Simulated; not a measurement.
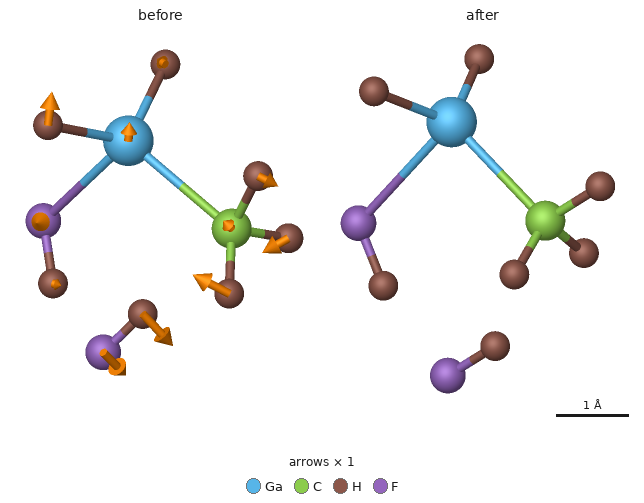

The structure of CH7F2Ga (started from a transition state, displaced along its imaginary mode) before (left) and after (right) a relaxation, at one scale. The orange arrows give the displacements, at their true length.

A ball-and-stick model, seen at a tilt.

Computed with RKS PBE0-D4/def2-TZVP. Set-up: force threshold 0.005 eV/Å; at most 200 steps.

**What changed between the two?**

The largest move after the best rigid fit is that of an H atom, 0.66 Å. By element the largest moves are H 0.66 Å, F 0.63 Å, Ga 0.27 Å, C 0.20 Å. Among the contacts that change: F–H 0.834 → 0.940 Å, F–Ga 2.168 → 2.247 Å, C–H 1.114 → 1.098 Å, C–Ga 1.986 → 2.002 Å. Bond angles that change, for instance: Ga–C–H 90.3° → 108.6°, Ga–C–H 130.1° → 113.2°, Ga–F–H 99.8° → 110.2°. Among other motions, groups turn about F–Ga by about 30°. After 21 accepted moves (23 points after the start) the energy has fallen by 0.680 eV. Largest force component: 9.5 eV/Å at the start, 0.00089 eV/Å at the end. The line search rejected the trial steps at points 4, 11 of the run, counted from 0. The forces were under the threshold at step 19 (counted from 0), but the run went on from there. Cost: 35 s on 8 threads of Arm Neoverse V2, with other jobs on the host.
